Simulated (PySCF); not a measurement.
```json
{"atom": "Bi", "x (Å)": "0.0000", "y (Å)": "0.0000", "z (Å)": "0.0000"}
{"atom": "C", "x (Å)": "0.0000", "y (Å)": "0.0000", "z (Å)": "2.2559"}
{"atom": "H", "x (Å)": "-0.7803", "y (Å)": "0.7340", "z (Å)": "2.5184"}
{"atom": "H", "x (Å)": "-0.2455", "y (Å)": "-1.0428", "z (Å)": "2.5184"}
{"atom": "H", "x (Å)": "1.0258", "y (Å)": "0.3087", "z (Å)": "2.5184"}
{"atom": "C", "x (Å)": "0.0000", "y (Å)": "0.0000", "z (Å)": "-2.2559"}
{"atom": "H", "x (Å)": "-0.7803", "y (Å)": "0.7340", "z (Å)": "-2.5184"}
{"atom": "H", "x (Å)": "1.0258", "y (Å)": "0.3087", "z (Å)": "-2.5184"}
{"atom": "H", "x (Å)": "-0.2455", "y (Å)": "-1.0428", "z (Å)": "-2.5184"}
{"atom": "F", "x (Å)": "2.0060", "y (Å)": "0.5872", "z (Å)": "0.0000"}
{"atom": "F", "x (Å)": "-1.5115", "y (Å)": "1.4436", "z (Å)": "0.0000"}
{"atom": "F", "x (Å)": "-0.4944", "y (Å)": "-2.0308", "z (Å)": "0.0000"}
```

Core potentials replace the inner electrons of Bi.

All numbers below come from PySCF 2.14.0, RKS PBE, Bi def2-SVP with ECP60, C def2-SVP, H def2-SVP, F def2-SVP; non-relativistic Hamiltonian with scalar-relativistic core potentials where named; density fitting.

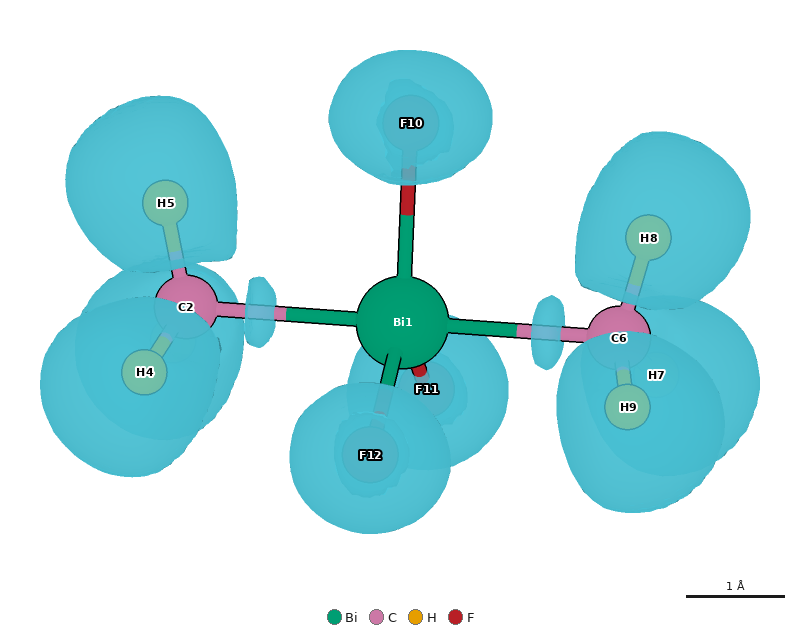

C$_{2}$H$_{6}$BiF$_{3}$. Isosurface of the electron localisation function at 0.75 (cyan), seen at a tilt. Core shells and regions of very low density are left out.

Question: Identify the bonds, lone pairs and shells in this picture.

Answer: At this value the surface marks out six regions around hydrogen nuclei, two lobes of the valence shell of C pointing towards Bi (polar bonds) and three regions wrapped around F (the valence shell of each). Along the contacts the grid gives the following. Bi–F (2.09 Å): the ELF is about 0.15 at the midpoint. C–Bi (2.26 Å): the ELF peaks at about 0.80 in the valence shell of C, 0.7 Å from its nucleus, and is about 0.45 at the midpoint.

Timing: the PySCF run behind this (12 atoms in its input) needed 26 s of wall time on 2 threads of AMD EPYC 7R43 (Zen 3). The host was shared with other jobs, which can slow a run.
